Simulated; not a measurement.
## Molecular dynamics of Si2NH5O (part 1 of 4)

Si2NH5O, computed with RKS PBE-D4/6-31G.

It belongs to a series of runs on one base structure; here: dynamics from the highest image of the converged band. Figures and captions count atoms from 1; the log counts them from 0 in places.

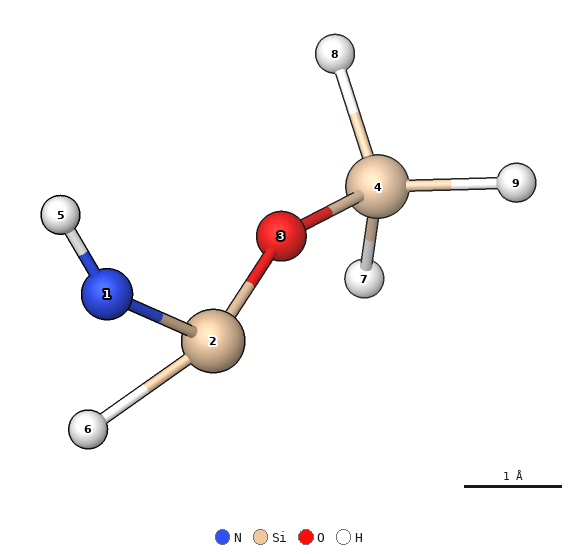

*The starting structure (ball-and-stick view, seen at a tilt; atoms are numbered from 1 in the order of the input).*

Bond lengths as drawn: H–N 1.03 Å, H–Si 1.51 to 1.62 Å, N–Si 1.70 Å and O–Si 1.71 to 1.73 Å.

### Summary

| quantity | value |
| --- | --- |
| outcome | finished |
| mean temperature over the second half | 944 K |
| trajectory | 200 steps, 100 fs |
| ensemble | nve |
| temperature in the input | 300.0 K |
| time step | 0.5 fs |
| potential energy (last step) | −19357.0461 eV |
| mean-field energy (last step) | −19356.8649 eV |
| largest force (length of the vector) (last step) | 2.549 eV/Å |
| hardware | 1 thread of Arm Neoverse N1, 16 GiB of memory available, shared host |
| wall time | 12 min |
| peak memory | 0.1 GiB |

### Remarks

So short a trajectory is not equilibrated.

### The input
```yaml
crystal:
  periodic: [false, false, false]
  atoms:
    - { symbol: "N", position_ang: [-0.447128, 2.451526, -1.16191] }
    - { symbol: Si, position_ang: [-0.797919, 1.233261, -0.022111] }
    - { symbol: O, position_ang: [0.150401, -0.183425, 0.151831] }
    - { symbol: Si, position_ang: [0.634713, -1.714188, 0.803548] }
    - { symbol: H, position_ang: [0.221145, 2.718832, -1.903632] }
    - { symbol: H, position_ang: [-2.010756, 1.924014, -0.85317] }
    - { symbol: H, position_ang: [-0.573848, -2.611796, 0.979367] }
    - { symbol: H, position_ang: [1.608341, -2.357832, -0.157624] }
    - { symbol: H, position_ang: [1.303551, -1.506594, 2.1466] }
basis:
  gaussian: { orbitals: "6-31G" }
hamiltonian:
  xc: pbe
  dispersion: d4
md:
  timestep: 0.5
  n_steps: 200
  ensemble: nve
  temperature: 300.0
  initial_velocities: maxwell_boltzmann
  seed: 4314
```

Command:
```bash
dft run input.yaml --threads 1 --pin off --max-ram 2048MiB --backend cpu --events-out ev --progress --plain --runs-dir out
```

### Log
```
Engine: dft, aarch64-unknown-linux-gnu
Functional definition: PBE
  parameter kappa = 0.804
  parameter beta = 0.06672455060314922
  exchange = pbe_x(kappa = kappa, mu = beta*pi^2/3)
  correlation = pbe_c(beta = beta)
694 factors; integrals over basis functions are off by at most 1.7e-4 eV
mean field evaluation 1: about -19339.4728 eV, gradient 8.8e1 eV
mean field evaluation 2: about -19227.6131 eV, gradient 1.8e2 eV
mean field evaluation 4: about -19339.7053 eV, gradient 8.1e1 eV
mean field evaluation 8: about -19356.3743 eV, gradient 5.3e-1 eV
mean field evaluation 16: about -19356.3699 eV, gradient 5.4e-4 eV
mean field -19356.36990605 eV, -711.3334738287 hartree, gradient 3.7e-5 eV, S^2 0.000000; 0 other end points of the search recorded, 0 dependent functions left out
the calculation of the forces begins
reference -19356.36994574 eV, -711.3334752871 hartree; 24, 24 occupied and 30, 30 virtual orbitals, 694 factors
md step     0: t =     0.00 fs  T =   300.0 K  F+E_penalty+E_count = -19356.54859127 eV  E_kin = 0.271446 eV  conserved = -19356.27714527 eV  (28 SCF iters)
these checks for a lower state are left out or cut short: starts, cluster_reference, orbital_swaps, neighbouring_geometries, increment
694 factors; integrals over basis functions are off by at most 1.7e-4 eV
mean field -19356.36533016 eV, -711.3333056678 hartree, gradient 1.8e-5 eV, S^2 0.000000; 0 other end points of the search recorded, 0 dependent functions left out
the calculation of the forces begins
reference -19356.36536985 eV, -711.3333071264 hartree; 24, 24 occupied and 30, 30 virtual orbitals, 694 factors
md step     1: t =     0.50 fs  T =   294.8 K  F+E_penalty+E_count = -19356.54383960 eV  E_kin = 0.266733 eV  conserved = -19356.27710707 eV  (30 SCF iters)
[... from here on the SCF iterations and repeated set-up lines of each step are left out, up to the last step ...]
md step     2: t =     1.00 fs  T =   280.3 K  F+E_penalty+E_count = -19356.53056401 eV  E_kin = 0.253596 eV  conserved = -19356.27696788 eV  (30 SCF iters)
md step     3: t =     1.50 fs  T =   258.9 K  F+E_penalty+E_count = -19356.51102658 eV  E_kin = 0.234267 eV  conserved = -19356.27676003 eV  (24 SCF iters)
md step     4: t =     2.00 fs  T =   234.3 K  F+E_penalty+E_count = -19356.48856279 eV  E_kin = 0.212034 eV  conserved = -19356.27652845 eV  (24 SCF iters)
md step     5: t =     2.50 fs  T =   210.6 K  F+E_penalty+E_count = -19356.46685904 eV  E_kin = 0.190535 eV  conserved = -19356.27632407 eV  (23 SCF iters)
md step     6: t =     3.00 fs  T =   191.2 K  F+E_penalty+E_count = -19356.44915208 eV  E_kin = 0.172960 eV  conserved = -19356.27619189 eV  (23 SCF iters)
md step     7: t =     3.50 fs  T =   178.3 K  F+E_penalty+E_count = -19356.43751573 eV  E_kin = 0.161353 eV  conserved = -19356.27616284 eV  (23 SCF iters)
md step     8: t =     4.00 fs  T =   172.6 K  F+E_penalty+E_count = -19356.43240200 eV  E_kin = 0.156162 eV  conserved = -19356.27623954 eV  (23 SCF iters)
md step     9: t =     4.50 fs  T =   172.6 K  F+E_penalty+E_count = -19356.43260937 eV  E_kin = 0.156215 eV  conserved = -19356.27639403 eV  (23 SCF iters)
md step    10: t =     5.00 fs  T =   175.9 K  F+E_penalty+E_count = -19356.43572777 eV  E_kin = 0.159155 eV  conserved = -19356.27657311 eV  (23 SCF iters)
md step    11: t =     5.50 fs  T =   179.3 K  F+E_penalty+E_count = -19356.43895800 eV  E_kin = 0.162240 eV  conserved = -19356.27671821 eV  (24 SCF iters)
md step    12: t =     6.00 fs  T =   180.4 K  F+E_penalty+E_count = -19356.44002006 eV  E_kin = 0.163234 eV  conserved = -19356.27678597 eV  (24 SCF iters)
md step    13: t =     6.50 fs  T =   178.0 K  F+E_penalty+E_count = -19356.43780345 eV  E_kin = 0.161035 eV  conserved = -19356.27676889 eV  (24 SCF iters)
md step    14: t =     7.00 fs  T =   172.2 K  F+E_penalty+E_count = -19356.43247828 eV  E_kin = 0.155782 eV  conserved = -19356.27669656 eV  (24 SCF iters)
md step    15: t =     7.50 fs  T =   164.1 K  F+E_penalty+E_count = -19356.42505266 eV  E_kin = 0.148436 eV  conserved = -19356.27661639 eV  (24 SCF iters)
md step    16: t =     8.00 fs  T =   154.8 K  F+E_penalty+E_count = -19356.41666769 eV  E_kin = 0.140104 eV  conserved = -19356.27656365 eV  (24 SCF iters)
md step    17: t =     8.50 fs  T =   145.4 K  F+E_penalty+E_count = -19356.40807370 eV  E_kin = 0.131533 eV  conserved = -19356.27654099 eV  (24 SCF iters)
md step    18: t =     9.00 fs  T =   136.0 K  F+E_penalty+E_count = -19356.39958472 eV  E_kin = 0.123062 eV  conserved = -19356.27652306 eV  (24 SCF iters)
md step    19: t =     9.50 fs  T =   127.1 K  F+E_penalty+E_count = -19356.39145609 eV  E_kin = 0.114977 eV  conserved = -19356.27647878 eV  (24 SCF iters)
md step    20: t =    10.00 fs  T =   119.3 K  F+E_penalty+E_count = -19356.38436192 eV  E_kin = 0.107971 eV  conserved = -19356.27639140 eV  (24 SCF iters)
md step    21: t =    10.50 fs  T =   114.3 K  F+E_penalty+E_count = -19356.37965095 eV  E_kin = 0.103383 eV  conserved = -19356.27626813 eV  (23 SCF iters)
md step    22: t =    11.00 fs  T =   114.0 K  F+E_penalty+E_count = -19356.37924587 eV  E_kin = 0.103112 eV  conserved = -19356.27613365 eV  (29 SCF iters)
md step    23: t =    11.50 fs  T =   120.7 K  F+E_penalty+E_count = -19356.38526495 eV  E_kin = 0.109247 eV  conserved = -19356.27601825 eV  (24 SCF iters)
md step    24: t =    12.00 fs  T =   136.6 K  F+E_penalty+E_count = -19356.39953841 eV  E_kin = 0.123588 eV  conserved = -19356.27595019 eV  (24 SCF iters)
md step    25: t =    12.50 fs  T =   162.7 K  F+E_penalty+E_count = -19356.42316738 eV  E_kin = 0.147220 eV  conserved = -19356.27594704 eV  (24 SCF iters)
md step    26: t =    13.00 fs  T =   199.2 K  F+E_penalty+E_count = -19356.45623425 eV  E_kin = 0.180219 eV  conserved = -19356.27601487 eV  (24 SCF iters)
md step    27: t =    13.50 fs  T =   244.9 K  F+E_penalty+E_count = -19356.49770902 eV  E_kin = 0.221563 eV  conserved = -19356.27614622 eV  (24 SCF iters)
md step    28: t =    14.00 fs  T =   297.6 K  F+E_penalty+E_count = -19356.54558156 eV  E_kin = 0.269262 eV  conserved = -19356.27631940 eV  (30 SCF iters)
md step    29: t =    14.50 fs  T =   354.5 K  F+E_penalty+E_count = -19356.59722731 eV  E_kin = 0.320729 eV  conserved = -19356.27649833 eV  (30 SCF iters)
md step    30: t =    15.00 fs  T =   412.6 K  F+E_penalty+E_count = -19356.64998332 eV  E_kin = 0.373343 eV  conserved = -19356.27664068 eV  (30 SCF iters)
md step    31: t =    15.50 fs  T =   469.8 K  F+E_penalty+E_count = -19356.70182275 eV  E_kin = 0.425114 eV  conserved = -19356.27670832 eV  (30 SCF iters)
md step    32: t =    16.00 fs  T =   525.2 K  F+E_penalty+E_count = -19356.75193214 eV  E_kin = 0.475247 eV  conserved = -19356.27668514 eV  (30 SCF iters, 3 dispersion substeps)
md step    33: t =    16.50 fs  T =   579.5 K  F+E_penalty+E_count = -19356.80092746 eV  E_kin = 0.524337 eV  conserved = -19356.27659089 eV  (30 SCF iters, 3 dispersion substeps)
md step    34: t =    17.00 fs  T =   634.5 K  F+E_penalty+E_count = -19356.85053950 eV  E_kin = 0.574065 eV  conserved = -19356.27647482 eV  (30 SCF iters, 3 dispersion substeps)
md step    35: t =    17.50 fs  T =   692.4 K  F+E_penalty+E_count = -19356.90285154 eV  E_kin = 0.626460 eV  conserved = -19356.27639148 eV  (30 SCF iters, 3 dispersion substeps)
md step    36: t =    18.00 fs  T =   754.9 K  F+E_penalty+E_count = -19356.95946324 eV  E_kin = 0.683091 eV  conserved = -19356.27637272 eV  (29 SCF iters, 3 dispersion substeps)
md step    37: t =    18.50 fs  T =   822.9 K  F+E_penalty+E_count = -19357.02100475 eV  E_kin = 0.744589 eV  conserved = -19356.27641606 eV  (29 SCF iters, 3 dispersion substeps)
md step    38: t =    19.00 fs  T =   895.9 K  F+E_penalty+E_count = -19357.08716155 eV  E_kin = 0.810663 eV  conserved = -19356.27649850 eV  (29 SCF iters, 3 dispersion substeps)
md step    39: t =    19.50 fs  T =   973.0 K  F+E_penalty+E_count = -19357.15700640 eV  E_kin = 0.880404 eV  conserved = -19356.27660250 eV  (29 SCF iters, 3 dispersion substeps)
md step    40: t =    20.00 fs  T =  1052.8 K  F+E_penalty+E_count = -19357.22928867 eV  E_kin = 0.952564 eV  conserved = -19356.27672428 eV  (29 SCF iters, 3 dispersion substeps)
md step    41: t =    20.50 fs  T =  1133.5 K  F+E_penalty+E_count = -19357.30251265 eV  E_kin = 1.025644 eV  conserved = -19356.27686881 eV  (29 SCF iters, 3 dispersion substeps)
md step    42: t =    21.00 fs  T =  1213.3 K  F+E_penalty+E_count = -19357.37486480 eV  E_kin = 1.097826 eV  conserved = -19356.27703879 eV  (29 SCF iters, 3 dispersion substeps)
md step    43: t =    21.50 fs  T =  1289.7 K  F+E_penalty+E_count = -19357.44415383 eV  E_kin = 1.166925 eV  conserved = -19356.27722901 eV  (27 SCF iters, 3 dispersion substeps)
md step    44: t =    22.00 fs  T =  1359.9 K  F+E_penalty+E_count = -19357.50786676 eV  E_kin = 1.230441 eV  conserved = -19356.27742609 eV  (28 SCF iters, 3 dispersion substeps)
md step    45: t =    22.50 fs  T =  1421.0 K  F+E_penalty+E_count = -19357.56334560 eV  E_kin = 1.285732 eV  conserved = -19356.27761323 eV  (28 SCF iters, 3 dispersion substeps)
md step    46: t =    23.00 fs  T =  1470.2 K  F+E_penalty+E_count = -19357.60803487 eV  E_kin = 1.330263 eV  conserved = -19356.27777225 eV  (28 SCF iters, 3 dispersion substeps)
md step    47: t =    23.50 fs  T =  1505.2 K  F+E_penalty+E_count = -19357.63977454 eV  E_kin = 1.361893 eV  conserved = -19356.27788124 eV  (27 SCF iters, 3 dispersion substeps)
md step    48: t =    24.00 fs  T =  1524.3 K  F+E_penalty+E_count = -19357.65714999 eV  E_kin = 1.379233 eV  conserved = -19356.27791690 eV  (28 SCF iters, 3 dispersion substeps)
md step    49: t =    24.50 fs  T =  1527.4 K  F+E_penalty+E_count = -19357.65987477 eV  E_kin = 1.382018 eV  conserved = -19356.27785705 eV  (28 SCF iters, 3 dispersion substeps)
md step    50: t =    25.00 fs  T =  1515.7 K  F+E_penalty+E_count = -19357.64912445 eV  E_kin = 1.371429 eV  conserved = -19356.27769543 eV  (28 SCF iters, 3 dispersion substeps)
md step    51: t =    25.50 fs  T =  1492.2 K  F+E_penalty+E_count = -19357.62761899 eV  E_kin = 1.350163 eV  conserved = -19356.27745568 eV  (28 SCF iters, 3 dispersion substeps)
md step    52: t =    26.00 fs  T =  1461.1 K  F+E_penalty+E_count = -19357.59923757 eV  E_kin = 1.322042 eV  conserved = -19356.27719512 eV  (28 SCF iters, 3 dispersion substeps)
md step    53: t =    26.50 fs  T =  1427.0 K  F+E_penalty+E_count = -19357.56812952 eV  E_kin = 1.291143 eV  conserved = -19356.27698691 eV  (28 SCF iters, 3 dispersion substeps)
md step    54: t =    27.00 fs  T =  1393.4 K  F+E_penalty+E_count = -19357.53761463 eV  E_kin = 1.260732 eV  conserved = -19356.27688264 eV  (28 SCF iters, 3 dispersion substeps)
md step    55: t =    27.50 fs  T =  1362.2 K  F+E_penalty+E_count = -19357.50940860 eV  E_kin = 1.232524 eV  conserved = -19356.27688454 eV  (28 SCF iters, 3 dispersion substeps)
md step    56: t =    28.00 fs  T =  1333.6 K  F+E_penalty+E_count = -19357.48357911 eV  E_kin = 1.206629 eV  conserved = -19356.27694998 eV  (28 SCF iters, 3 dispersion substeps)
md step    57: t =    28.50 fs  T =  1306.5 K  F+E_penalty+E_count = -19357.45917245 eV  E_kin = 1.182149 eV  conserved = -19356.27702329 eV  (28 SCF iters, 3 dispersion substeps)
md step    58: t =    29.00 fs  T =  1279.8 K  F+E_penalty+E_count = -19357.43504742 eV  E_kin = 1.157979 eV  conserved = -19356.27706885 eV  (28 SCF iters, 3 dispersion substeps)
md step    59: t =    29.50 fs  T =  1252.6 K  F+E_penalty+E_count = -19357.41042864 eV  E_kin = 1.133347 eV  conserved = -19356.27708213 eV  (28 SCF iters, 3 dispersion substeps)
md step    60: t =    30.00 fs  T =  1224.5 K  F+E_penalty+E_count = -19357.38498949 eV  E_kin = 1.107907 eV  conserved = -19356.27708210 eV  (28 SCF iters, 3 dispersion substeps)
md step    61: t =    30.50 fs  T =  1195.3 K  F+E_penalty+E_count = -19357.35858221 eV  E_kin = 1.081490 eV  conserved = -19356.27709173 eV  (28 SCF iters, 3 dispersion substeps)
md step    62: t =    31.00 fs  T =  1164.6 K  F+E_penalty+E_count = -19357.33088557 eV  E_kin = 1.053759 eV  conserved = -19356.27712655 eV  (28 SCF iters, 3 dispersion substeps)
md step    63: t =    31.50 fs  T =  1131.7 K  F+E_penalty+E_count = -19357.30117869 eV  E_kin = 1.023994 eV  conserved = -19356.27718512 eV  (27 SCF iters, 3 dispersion substeps)
md step    64: t =    32.00 fs  T =  1095.4 K  F+E_penalty+E_count = -19357.26836117 eV  E_kin = 0.991111 eV  conserved = -19356.27724979 eV  (29 SCF iters, 3 dispersion substeps)
md step    65: t =    32.50 fs  T =  1054.3 K  F+E_penalty+E_count = -19357.23122509 eV  E_kin = 0.953933 eV  conserved = -19356.27729224 eV  (29 SCF iters, 3 dispersion substeps)
md step    66: t =    33.00 fs  T =  1007.5 K  F+E_penalty+E_count = -19357.18890803 eV  E_kin = 0.911629 eV  conserved = -19356.27727902 eV  (29 SCF iters, 3 dispersion substeps)
md step    67: t =    33.50 fs  T =   955.1 K  F+E_penalty+E_count = -19357.14141901 eV  E_kin = 0.864238 eV  conserved = -19356.27718107 eV  (29 SCF iters, 3 dispersion substeps)
md step    68: t =    34.00 fs  T =   898.6 K  F+E_penalty+E_count = -19357.09009135 eV  E_kin = 0.813106 eV  conserved = -19356.27698505 eV  (29 SCF iters, 3 dispersion substeps)
md step    69: t =    34.50 fs  T =   841.1 K  F+E_penalty+E_count = -19357.03779004 eV  E_kin = 0.761087 eV  conserved = -19356.27670334 eV  (29 SCF iters, 3 dispersion substeps)
md step    70: t =    35.00 fs  T =   787.3 K  F+E_penalty+E_count = -19356.98871511 eV  E_kin = 0.712336 eV  conserved = -19356.27637958 eV  (29 SCF iters, 3 dispersion substeps)
md step    71: t =    35.50 fs  T =   742.3 K  F+E_penalty+E_count = -19356.94772655 eV  E_kin = 0.671645 eV  conserved = -19356.27608108 eV  (29 SCF iters, 3 dispersion substeps)
md step    72: t =    36.00 fs  T =   711.1 K  F+E_penalty+E_count = -19356.91929350 eV  E_kin = 0.643411 eV  conserved = -19356.27588243 eV  (29 SCF iters, 3 dispersion substeps)
md step    73: t =    36.50 fs  T =   696.8 K  F+E_penalty+E_count = -19356.90635381 eV  E_kin = 0.630517 eV  conserved = -19356.27583703 eV  (29 SCF iters, 3 dispersion substeps)
md step    74: t =    37.00 fs  T =   700.2 K  F+E_penalty+E_count = -19356.90950211 eV  E_kin = 0.633548 eV  conserved = -19356.27595420 eV  (29 SCF iters, 3 dispersion substeps)
md step    75: t =    37.50 fs  T =   719.1 K  F+E_penalty+E_count = -19356.92684279 eV  E_kin = 0.650645 eV  conserved = -19356.27619749 eV  (29 SCF iters, 3 dispersion substeps)
md step    76: t =    38.00 fs  T =   749.4 K  F+E_penalty+E_count = -19356.95455401 eV  E_kin = 0.678054 eV  conserved = -19356.27649982 eV  (29 SCF iters, 3 dispersion substeps)
md step    77: t =    38.50 fs  T =   785.9 K  F+E_penalty+E_count = -19356.98791233 eV  E_kin = 0.711120 eV  conserved = -19356.27679271 eV  (29 SCF iters, 3 dispersion substeps)
md step    78: t =    39.00 fs  T =   823.7 K  F+E_penalty+E_count = -19357.02236344 eV  E_kin = 0.745337 eV  conserved = -19356.27702609 eV  (29 SCF iters, 3 dispersion substeps)
md step    79: t =    39.50 fs  T =   858.9 K  F+E_penalty+E_count = -19357.05431415 eV  E_kin = 0.777138 eV  conserved = -19356.27717570 eV  (29 SCF iters, 3 dispersion substeps)
md step    80: t =    40.00 fs  T =   888.9 K  F+E_penalty+E_count = -19357.08151447 eV  E_kin = 0.804272 eV  conserved = -19356.27724262 eV  (29 SCF iters, 3 dispersion substeps)
md step    81: t =    40.50 fs  T =   912.7 K  F+E_penalty+E_count = -19357.10306074 eV  E_kin = 0.825819 eV  conserved = -19356.27724214 eV  (29 SCF iters, 3 dispersion substeps)
md step    82: t =    41.00 fs  T =   930.5 K  F+E_penalty+E_count = -19357.11915028 eV  E_kin = 0.841956 eV  conserved = -19356.27719475 eV  (28 SCF iters, 3 dispersion substeps)
md step    83: t =    41.50 fs  T =   943.4 K  F+E_penalty+E_count = -19357.13072394 eV  E_kin = 0.853599 eV  conserved = -19356.27712456 eV  (29 SCF iters, 3 dispersion substeps)
md step    84: t =    42.00 fs  T =   952.7 K  F+E_penalty+E_count = -19357.13908782 eV  E_kin = 0.862037 eV  conserved = -19356.27705045 eV  (29 SCF iters, 3 dispersion substeps)
md step    85: t =    42.50 fs  T =   960.0 K  F+E_penalty+E_count = -19357.14559895 eV  E_kin = 0.868614 eV  conserved = -19356.27698511 eV  (29 SCF iters, 3 dispersion substeps)
md step    86: t =    43.00 fs  T =   966.5 K  F+E_penalty+E_count = -19357.15144901 eV  E_kin = 0.874514 eV  conserved = -19356.27693549 eV  (29 SCF iters, 3 dispersion substeps)
md step    87: t =    43.50 fs  T =   973.3 K  F+E_penalty+E_count = -19357.15756305 eV  E_kin = 0.880663 eV  conserved = -19356.27689992 eV  (29 SCF iters, 3 dispersion substeps)
md step    88: t =    44.00 fs  T =   981.1 K  F+E_penalty+E_count = -19357.16461944 eV  E_kin = 0.887746 eV  conserved = -19356.27687311 eV  (29 SCF iters, 3 dispersion substeps)
md step    89: t =    44.50 fs  T =   990.6 K  F+E_penalty+E_count = -19357.17314244 eV  E_kin = 0.896296 eV  conserved = -19356.27684663 eV  (29 SCF iters, 3 dispersion substeps)
md step    90: t =    45.00 fs  T =  1002.2 K  F+E_penalty+E_count = -19357.18361801 eV  E_kin = 0.906800 eV  conserved = -19356.27681778 eV  (29 SCF iters, 3 dispersion substeps)
md step    91: t =    45.50 fs  T =  1016.5 K  F+E_penalty+E_count = -19357.19653583 eV  E_kin = 0.919743 eV  conserved = -19356.27679277 eV  (30 SCF iters, 3 dispersion substeps)
md step    92: t =    46.00 fs  T =  1033.9 K  F+E_penalty+E_count = -19357.21229083 eV  E_kin = 0.935502 eV  conserved = -19356.27678921 eV  (28 SCF iters, 3 dispersion substeps)
md step    93: t =    46.50 fs  T =  1054.5 K  F+E_penalty+E_count = -19357.23093018 eV  E_kin = 0.954102 eV  conserved = -19356.27682807 eV  (28 SCF iters, 3 dispersion substeps)
md step    94: t =    47.00 fs  T =  1077.5 K  F+E_penalty+E_count = -19357.25185336 eV  E_kin = 0.974931 eV  conserved = -19356.27692237 eV  (28 SCF iters, 3 dispersion substeps)
md step    95: t =    47.50 fs  T =  1101.4 K  F+E_penalty+E_count = -19357.27364667 eV  E_kin = 0.996583 eV  conserved = -19356.27706375 eV  (28 SCF iters, 3 dispersion substeps)
md step    96: t =    48.00 fs  T =  1124.0 K  F+E_penalty+E_count = -19357.29422405 eV  E_kin = 1.017001 eV  conserved = -19356.27722296 eV  (28 SCF iters, 3 dispersion substeps)
md step    97: t =    48.50 fs  T =  1142.7 K  F+E_penalty+E_count = -19357.31128591 eV  E_kin = 1.033928 eV  conserved = -19356.27735840 eV  (28 SCF iters, 3 dispersion substeps)
md step    98: t =    49.00 fs  T =  1155.5 K  F+E_penalty+E_count = -19357.32294062 eV  E_kin = 1.045506 eV  conserved = -19356.27743499 eV  (28 SCF iters, 3 dispersion substeps)
```
